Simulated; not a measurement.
# Layer-resolved density of states of two layers of 2H-WS₂

The density of states of two layers of 2H-WS₂, projected onto the atoms of each layer (PBE-D3(BJ), 24 × 24 k-points in the plane). Symbols along the top name the layers, the dashed line is the valence edge. The brightest or darkest 1 % of values share one colour.

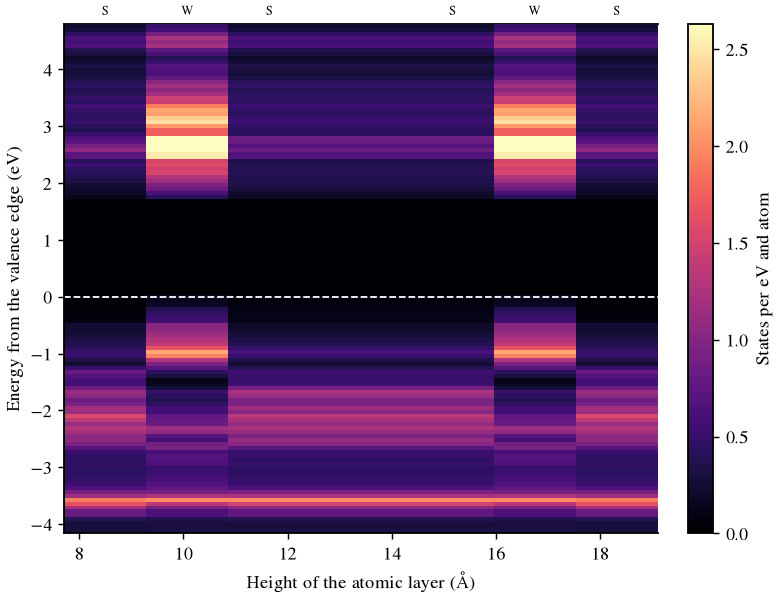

On this mesh of k-points the gap is 1.65 eV, and no layer has states in it. In the top 1 eV of the valence band the W layers at 10.1 and 16.7 Å have the most states per atom (0.88 per eV), in the lowest 1 eV of the conduction band the W layers at 10.1 and 16.7 Å (1.31). Spin–orbit coupling is left out.

Unless a measurement is named, the values are calculated.

Cost of the run (SCF and DOS, PBE-D3(BJ), WS2, 6 atoms, k-mesh 24×24×1, cutoff 420 eV): 18 s of wall time on 4 threads of Arm Neoverse V2, shared host.
